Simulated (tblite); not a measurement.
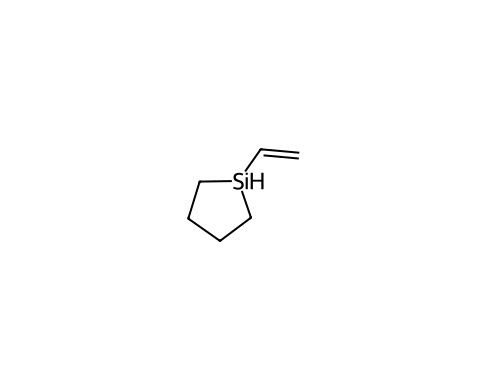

Figure made from data computed with tblite.

A structural formula.

Q: Write the SMILES.

A: C=C[SiH]1CCCC1

Q: What is the molecular formula?

A: C6H12Si.

Cost: the GFN2-xTB harmonic vibrations run behind this (19 atoms in its input) took 0.54 s of wall time on one thread of Arm Neoverse V2, with a peak memory of 0.18 GiB. The host was shared, so the time is rough.
